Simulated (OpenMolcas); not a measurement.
**CH5BN2 (SMILES B1NCN1): a chain of runs**

We compute a series of 17 runs (HF/ANO-RCC-VDZ, CASSCF(8,7)/ANO-RCC-VDZ, SC-NEVPT2(8,7)/ANO-RCC-VDZ, RASPT2(8,7)/ANO-RCC-VDZ, CASPT2[IPEA 0.1](8,7)/ANO-RCC-VDZ, CASPT2(7,7)/ANO-RCC-VDZ, DMRG(8,7)/ANO-RCC-VDZ, PC-NEVPT2(8,7)/ANO-RCC-VDZ, and more) of CH5BN2. 

Program for the calculation: OpenMolcas 26.06.

1 further run of the same task is left out (it didn't finish).

### 1 Starting point

CH5BN2: 9 atoms, total charge 0, spin state singlet. As SMILES, `B1NCN1`. The coordinates come from a PBE0-D4/def2-TZVP relaxation.

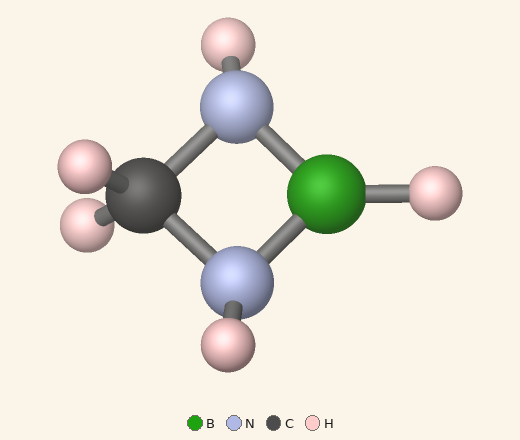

The structure, seen from a chosen angle (boron green, nitrogen light blue, carbon dark grey, hydrogen pink).

### 2 The energy at HF/ANO-RCC-VDZ (DKH2, RICD fitting) (run 1)

geom.xyz

```xyz
9

B     -0.538100     0.903800    -0.424200
N      0.763900     0.350100    -0.630900
C      0.430100    -0.702400     0.322000
N     -0.891500    -0.116200     0.513500
H     -1.109600     1.851900    -0.864600
H      1.686500     0.722000    -0.761500
H      0.420000    -1.707100    -0.117100
H      1.046900    -0.704100     1.228600
H     -1.719800    -0.644400     0.717000
```

step1.inp

```
&GATEWAY
Coord=geom.xyz
Basis=ANO-RCC-VDZ
Group=NoSym
RICD
&SEWARD
&SCF
PrOrbitals=1 2
```

Run with:

```console
$ export MOLCAS_MEM=1860
$ pymolcas step1.inp > step1.log
```

Log (excerpt; [...] marks lines left out):

```text
--- Start Module: gateway ---
[...]
--- Stop Module: gateway /rc=_RC_ALL_IS_WELL_ ---
--- Start Module: seward ---
[...]
      Basis functions           46
--- Stop Module: seward /rc=_RC_ALL_IS_WELL_ ---
[...]
--- Start Module: scf ---
[...]
       Convergence after  10 Iterations
[...]
::    Total SCF energy                               -174.4201884535
[...]
      Total spin, S                                     0.0000000000
[...]
      Total electronic charge=   30.000000
      Total            charge=   -0.000000
[...]
      Dipole Moment (debye):
      Origin of the operator (angstrom)=   -0.0397    0.0769   -0.0401
                   X=  5.5560E-01               Y= -9.2166E-01               Z=  4.2895E-01           Total=  1.1585E+00
      Quadrupole Moment (debye*angstrom):
[...]
--- Stop Module: scf /rc=_RC_ALL_IS_WELL_ ---
[...]
```

It took 3.3 s on 1 thread of Intel Xeon Platinum 8259CL at 2.50GHz (Skylake/Cascade Lake), shared host; peak memory 0.084 GiB.

### 3 A single-point energy at CASSCF(8,7)/ANO-RCC-VDZ (DKH2, RICD fitting) (run 2)

geom.xyz is that of step 2.

step2.input

```
* CH5BN2 CASSCF
>>> EXPORT MOLCAS_PRINT=2
&GATEWAY
Coord=geom.xyz
Basis=ANO-RCC-VDZ
Group=NoSym
RICD
&SEWARD
&RASSCF
FileOrb=$CurrDir/step1.ScfOrb
Spin=1
Nactel=8 0 0
Inactive=11
Ras2=7
OrbListing=NoCore
OrbAppear=Compact
```

Run with:

```console
$ export MOLCAS_MEM=1860
$ pymolcas step2.input > step2.log
```

Log (excerpt; [...] marks lines left out):

```text
--- Start Module: gateway ---
[...]
--- Stop Module: gateway /rc=_RC_ALL_IS_WELL_ ---
--- Start Module: seward ---
[...]
      Basis functions           46
--- Stop Module: seward /rc=_RC_ALL_IS_WELL_ ---
[...]
--- Start Module: rasscf ---
[...]
      Number of active orbitals                  7
[...]
      Spin quantum number                      0.0
[...]
      Active orbitals                            7
[...]
      Number of CSFs                           490
[...]
      Number of root(s) required                 1
[...]
      Convergence after 31 iterations
[...]
      printout of CI-coefficients larger than  0.05 for root  1
      energy=    -174.470048
      conf/sym  1111111     Coeff  Weight
             1  2222000   0.98676 0.97370
            54  u22dud0  -0.06220 0.00387
           145  2022002  -0.07420 0.00551
      Natural orbitals and occupation numbers for root  1
      sym 1:   1.981328   1.983082   1.999596   1.982921   0.018256   0.017844   0.016972
      ************************************************************************************************************************
      *                                                    Final results                                                     *
[...]
::    RASSCF root number  1 Total energy:   -174.47004826
[...]
      Total electronic charge=   30.000000
      Total            charge=   -0.000000
[...]
      Dipole Moment (debye):
      Origin of the operator (angstrom)=   -0.0397    0.0769   -0.0401
                   X=  5.1706E-01               Y= -8.7595E-01               Z=  4.1031E-01           Total=  1.0968E+00
      Quadrupole Moment (debye*angstrom):
[...]
--- Stop Module: rasscf /rc=_RC_ALL_IS_WELL_ ---
[...]
```

It took 5.7 s on 1 thread of Intel Xeon Platinum 8259CL at 2.50GHz (Skylake/Cascade Lake), shared host; peak memory 0.084 GiB.

Run 3 isn't shown in full; the table further down has it.

### 4 A structure relaxation at CASSCF(8,7)/ANO-RCC-VDZ (DKH2, RICD fitting) (run 4)

geom.xyz is that of step 3.

step4.inp

```
&GATEWAY
 Coord=geom.xyz
 Basis=ANO-RCC-VDZ
 Group=NoSym
 RICD
>>> COPY $CurrDir/step2.RasOrb $Project.RasOrb
>>> EXPORT MOLCAS_MAXITER=40
>>> Do While

&SEWARD

&RASSCF
 FileOrb=$Project.RasOrb
 Spin=1
 Nactel=8 0 0
 Inactive=11
 Ras2=7
 OrbListing=Nothing
 OrbAppear=Compact

&SLAPAF
>>> EndDo
```

Run with:

```console
$ export MOLCAS_MEM=1860
$ pymolcas step4.inp > step4.log
```

Log:

```text
--- Start Module: gateway ---

                                              &GATEWAY

                       available to each process: 1.9 GB of memory, 1 thread

++    Symmetry information:
      ---------------------

                    Character Table for C1

                             E
                    a        1  x, y, xy, Rz, z, xz, Ry, yz, Rx, I
--

++    Basis set information:
      ----------------------

      Basis set label: B.ANO-RCC...3S2P.

      Electronic valence basis set:
      ------------------
      Associated Effective Charge   5.000000 au
      Associated Actual Charge      5.000000 au
      Nuclear Model: Point charge

      Shell  nPrim  nBasis  Cartesian Spherical Contaminant
         s      14       3        X
         p       9       2        X

      Basis set label: N.ANO-RCC...3S2P.

      Electronic valence basis set:
      ------------------
      Associated Effective Charge   7.000000 au
      Associated Actual Charge      7.000000 au
      Nuclear Model: Point charge

      Shell  nPrim  nBasis  Cartesian Spherical Contaminant
         s      14       3        X
         p       9       2        X

      Basis set label: C.ANO-RCC...3S2P.

      Electronic valence basis set:
      ------------------
      Associated Effective Charge   6.000000 au
      Associated Actual Charge      6.000000 au
      Nuclear Model: Point charge

      Shell  nPrim  nBasis  Cartesian Spherical Contaminant
         s      14       3        X
         p       9       2        X

      Basis set label: N.ANO-RCC...3S2P.

      Electronic valence basis set:
      ------------------
      Associated Effective Charge   7.000000 au
      Associated Actual Charge      7.000000 au
      Nuclear Model: Point charge

      Shell  nPrim  nBasis  Cartesian Spherical Contaminant
         s      14       3        X
         p       9       2        X

      Basis set label: H.ANO-RCC...2S.

      Electronic valence basis set:
      ------------------
      Associated Effective Charge   1.000000 au
      Associated Actual Charge      1.000000 au
      Nuclear Model: Point charge

      Shell  nPrim  nBasis  Cartesian Spherical Contaminant
         s       8       2        X
--

++    Molecular structure info:
      -------------------------

                    ************************************************
                    **** Cartesian Coordinates / bohr, angstrom ****
                    ************************************************

     Center  Label                x              y              z                     x              y              z
        1      B1              -1.016862       1.707934      -0.801622             -0.538100       0.903800      -0.424200
        2      N2               1.443562       0.661593      -1.192228              0.763900       0.350100      -0.630900
        3      C3               0.812771      -1.327344       0.608492              0.430100      -0.702400       0.322000
[... 5 lines of this table left out ...]
        9      H9              -3.249951      -1.217740       1.354934             -1.719800      -0.644400       0.717000

                    ***************************************
                    *    InterNuclear Distances / bohr    *
                    ***************************************

               1 B1            2 N2            3 C3            4 N4            5 H5            6 H6
    1 B1       0.000000
    2 N2       2.702052        0.000000
    3 C3       3.814301        2.756149        0.000000
    4 N4       2.702092        3.903753        2.755976        0.000000
[... 4 lines of this table left out ...]
    9 H9       4.265793        5.661182        4.132179        1.895847        5.702252        7.477179

               7 H7            8 H8            9 H9
    7 H7       0.000000
    8 H8       3.385681        0.000000
    9 H9       4.782089        5.318136        0.000000

                    *******************************************
                    *    InterNuclear Distances / angstrom    *
                    *******************************************

               1 B1            2 N2            3 C3            4 N4            5 H5            6 H6
    1 B1       0.000000
    2 N2       1.429865        0.000000
    3 C3       2.018441        1.458491        0.000000
    4 N4       1.429886        2.065777        1.458400        0.000000
[... 4 lines of this table left out ...]
    9 H9       2.257360        2.995769        2.186655        1.003239        3.017502        3.956753

               7 H7            8 H8            9 H9
    7 H7       0.000000
    8 H8       1.791625        0.000000
    9 H9       2.530573        2.814237        0.000000

[... 98 lines left out ...]
      Nuclear repulsion energy =  114.59769135
[... 78 lines left out ...]
      Convergence after  5 iterations
[... 10 lines left out ...]
      printout of CI-coefficients larger than  0.05 for root  1
[... 1 line left out ...]
      conf/sym  1111111     Coeff  Weight
[... 8 lines left out ...]
      *                                                    Final results                                                     *
[... 6 lines left out ...]
      RASSCF energy for state  1                   -174.47004826
[... 12 lines left out ...]
::    RASSCF root number  1 Total energy:   -174.47004826
[... 29 lines left out ...]
      Dipole Moment (debye):
[... 49 lines left out ...]
      Spin density orbitals for root   1 are written to the SPDORB.1 file
[... 89 lines left out ...]
 Convergence criterion on gradient/para.<=: 3.0E-04
[... 1 line left out ...]
 Convergence criterion on energy change <=: 0.0E+00
[... 34 lines left out ...]
Iter      Energy       Change     Norm      Max    Element    Max     Element     Final Energy Update Update   Index
[... 11 lines left out ...]
 Convergence not reached yet!
[... 127 lines left out ...]
       +  Value      Threshold Converged? +  Value      Threshold Converged? +
[... 63 lines left out ...]
Iter      Energy       Change     Norm      Max    Element    Max     Element     Final Energy Update Update   Index
[... 13 lines left out ...]
 Convergence not reached yet!
[... 64 lines left out ...]
       +  Value      Threshold Converged? +  Value      Threshold Converged? +
[... 63 lines left out ...]
Iter      Energy       Change     Norm      Max    Element    Max     Element     Final Energy Update Update   Index
[... 15 lines left out ...]
 Convergence not reached yet!
[... 66 lines left out ...]
       +  Value      Threshold Converged? +  Value      Threshold Converged? +
[... 63 lines left out ...]
Iter      Energy       Change     Norm      Max    Element    Max     Element     Final Energy Update Update   Index
[... 17 lines left out ...]
 Convergence not reached yet!
[... 65 lines left out ...]
       +  Value      Threshold Converged? +  Value      Threshold Converged? +
[... 62 lines left out ...]
Iter      Energy       Change     Norm      Max    Element    Max     Element     Final Energy Update Update   Index
[... 15 lines left out ...]
 Convergence not reached yet!
[... 65 lines left out ...]
       +  Value      Threshold Converged? +  Value      Threshold Converged? +
[... 63 lines left out ...]
Iter      Energy       Change     Norm      Max    Element    Max     Element     Final Energy Update Update   Index
[... 15 lines left out ...]
 Convergence not reached yet!
[... 64 lines left out ...]
       +  Value      Threshold Converged? +  Value      Threshold Converged? +
[... 14 lines left out ...]
  Geometrical information of the final structure
[... 6 lines left out ...]
 * Nuclear coordinates of the final structure / bohr     *
[... 138 lines left out ...]
      Nuclear repulsion energy =  113.53953399
[... 56 lines left out ...]
--
      Starting CI array(s) will be read from file

      File JOBOLD not found -- use JOBIPH.
      The MO-coefficients are taken from the file:
      JOBIPH
      Title:(No title given)

      Total molecular charge    0.00

      ************************************************************************************************************************
      *                                            Wave function control section                                             *
      ************************************************************************************************************************

                                         RASSCF iterations: Energy and convergence statistics
                                         ----------------------------------------------------

          iter iter root      energy       change     param      element    value   shift minimum  type update hh:mm:ss
 reading initial CI vectors from JOBIPH
 Nr of preliminary CI iterations:   1
        1   1    7    1  -174.47549003    0.00E+00   3.41E-04   11  16 1 -4.61E-04*  0.02   0.00    SX    NO    0:00:00
        2   1    7    1  -174.47549075   -7.27E-07* -2.54E-04   11  16 1 -1.43E-04*  0.02   0.00    SX    NO    0:00:00
        3   1    6    1  -174.47549083   -8.17E-08*  2.18E-04   11  16 1 -5.28E-05   0.02   0.00    SX    NO    0:00:00
        4   1    6    1  -174.47549085   -1.86E-08* -1.78E-04   11  16 1 -2.38E-05   0.02   0.00    SX    NO    0:00:00
        5   1    5    1  -174.47549086   -8.79E-09  -6.84E-04   11  16 1 -1.30E-05   0.02   2.50    QN   YES    0:00:00
      Convergence after  5 iterations
        6   1    5    1  -174.47549088   -1.52E-08* -6.84E-04    8  24 1  1.11E-05   0.02   2.50    QN   YES    0:00:00

      ************************************************************************************************************************
                                                      Wave function printout:
                       occupation of active orbitals, and spin coupling of open shells (u,d: Spin up or down)
      ************************************************************************************************************************

      Note: transformation to natural orbitals
      has been made, which may change the order of the CSFs.

      printout of CI-coefficients larger than  0.05 for root  1
      energy=    -174.475491
      conf/sym  1111111     Coeff  Weight
             1  2222000   0.98644 0.97305
            54  u22dud0  -0.06955 0.00484
           137  2022u0d  -0.05744 0.00330
           145  2022002  -0.06733 0.00453

      Natural orbitals and occupation numbers for root  1
      sym 1:   1.980674   1.982424   1.999614   1.982903   0.018781   0.018154   0.017450

      ************************************************************************************************************************
      *                                                    Final results                                                     *
      ************************************************************************************************************************

++    Final optimization conditions:
      ------------------------------

      Average CI energy                            -174.47549088
      RASSCF energy for state  1                   -174.47549088
      Super-CI energy                                -0.00000000
      RASSCF energy change                            0.00000000
      Max change in MO coefficients              -4.553E-04
      Max non-diagonal density matrix element    -6.844E-04
      Maximum BLB matrix element                  1.106E-05
      (orbital pair   8,  24 in symmetry   1)
      Norm of electronic gradient            3.103E-05
--

      Final state energy(ies):
      ------------------------

::    RASSCF root number  1 Total energy:   -174.47549088
      Von Neumann Entropy (Root   1) =  0.22355

      Mulliken population analysis for root number:  1
      -----------------------------------------------

++    Molecular charges:
      ------------------

      Mulliken charges per centre
      ---------------------------

                B1      N2      C3      N4      H5      H6      H7      H8      H9
      Total    4.2675  7.7812  5.6975  7.7824  1.0653  0.7782  0.9251  0.9251  0.7776

      N-E      0.7325 -0.7812  0.3025 -0.7824 -0.0653  0.2218  0.0749  0.0749  0.2224

      Total electronic charge=   30.000000

      Total            charge=   -0.000000
--

      Expectation values of various properties for root number:  1
      -----------------------------------------------------------

++    Molecular properties:
      ---------------------

      Charge (e):
                      =   -0.0000
      Dipole Moment (debye):
      Origin of the operator (angstrom)=   -0.0392    0.0771   -0.0403
                   X=  5.5712E-01               Y= -9.3785E-01               Z=  4.3798E-01           Total=  1.1755E+00
      Quadrupole Moment (debye*angstrom):
      Origin of the operator (angstrom)=   -0.0392    0.0771   -0.0403
                  XX= -2.2254E+01              XY=  4.1352E-01              XZ= -1.5334E+00              YY= -2.4579E+01
                  YZ= -1.4636E+00              ZZ= -2.5320E+01
      In traceless form (debye*angstrom)
                  XX=  2.6956E+00              XY=  6.2028E-01              XZ= -2.3001E+00              YY= -7.9183E-01
                  YZ= -2.1954E+00              ZZ= -1.9038E+00
--

      LoProp population analysis for root number:  1
      -----------------------------------------------

++    LoProp analysis:
      ----------------

++    Static properties:
      ------------------

      LoProp Charges per center

                   B1       N2       C3       N4       H5       H6       H7       H8       H9
      Nuclear      5.0000   7.0000   6.0000   7.0000   1.0000   1.0000   1.0000   1.0000   1.0000
      Electronic  -4.8058  -7.4280  -5.9391  -7.4286  -1.0044  -0.7916  -0.9057  -0.9057  -0.7911

      Total        0.1942  -0.4280   0.0609  -0.4286  -0.0044   0.2084   0.0943   0.0943   0.2089
--

      Natural Bond Order analysis for root number:  1

++    Natural Bond Order analysis
      ---------------------------
      Based on LoProp computed density
      -------------------------------------------------------------------------------------
      Atom A       Atom B       Bond Order
      -------------------------------------------------------------------------------------
      NBO located      0.989 non-bonded electrons on atom B1
      NBO located      1.001 non-bonded electrons on atom N2
      NBO located      0.932 non-bonded electrons on atom N2
      NBO located      0.999 non-bonded electrons on atom C3
      NBO located      1.000 non-bonded electrons on atom N4
      The remaining   12.434 electrons are to be considered as diffuse
--

--

      Average orbitals are written to the RASORB file
      Natural orbitals for root   1 are written to the RASORB.1 file
      Spin density orbitals for root   1 are written to the SPDORB.1 file

--- Stop Module: last_energy /rc=_RC_ALL_IS_WELL_ ---
--- Module last_energy spent 2 seconds ---

>>> END DO

.##################.
.# Happy landing! #.
.##################.

    Timing: Wall=51.16 User=43.89 System=5.93
```

Run time: 52 s. Hardware: 1 thread of Intel Xeon Platinum 8259CL at 2.50GHz (Skylake/Cascade Lake), shared host; peak memory 0.084 GiB.

Step by step:

```
step  energy from the first frame kept (eV)  largest force (eV/Å)
   0                                 0.0000                2.2998
   1                                -0.0911                0.5419
   2                                -0.1228                0.2703
   3                                -0.1350                0.2677
   4                                -0.1442                0.1727
   5                                -0.1469                0.1754
   6                                -0.1478                0.1185
   7                                -0.1481                0.0334
   8                                -0.1481                0.0103
   9                                -0.1481                0.0069
  10                                -0.1481                0.0059
  11                                -0.1481                0.0043
```

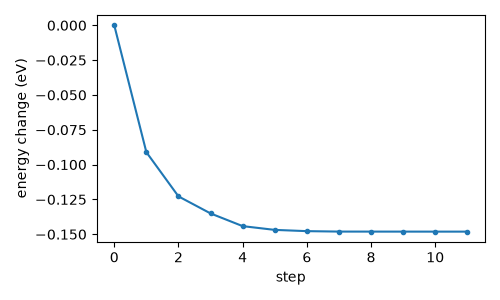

Energy along the run.

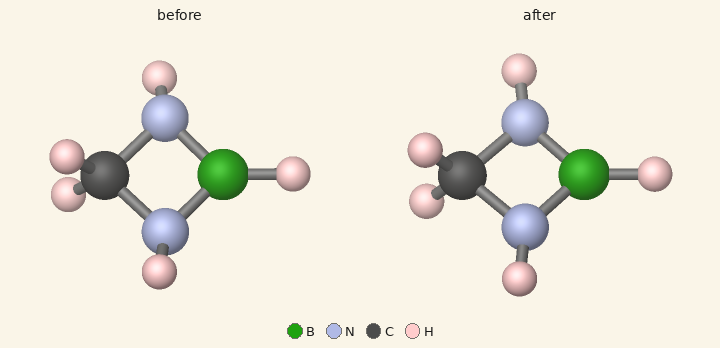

Before and after, at one scale.

After the run. Bond lengths: B1–N2 1.436 Å, N2–C3 1.481 Å, B1–N4 1.436 Å, C3–N4 1.481 Å, B1–H5 1.203 Å, N2–H6 1.012 Å, C3–H7 1.084 Å, C3–H8 1.084 Å, N4–H9 1.012 Å. Some angles: B1–N2–C3 90.9°, N2–B1–N4 90.8°, N2–C3–N4 87.3°, B1–N4–C3 90.9°, B1–N2–H6 141.0°, C3–N2–H6 128.0°, N2–B1–H5 134.9°, N4–B1–H5 134.3°, N2–C3–H7 114.4°, N2–C3–H8 114.4°.

Runs 5 to 16 aren't shown in full; the table further down has their settings and results.

(Continued in part 2 of 2.)
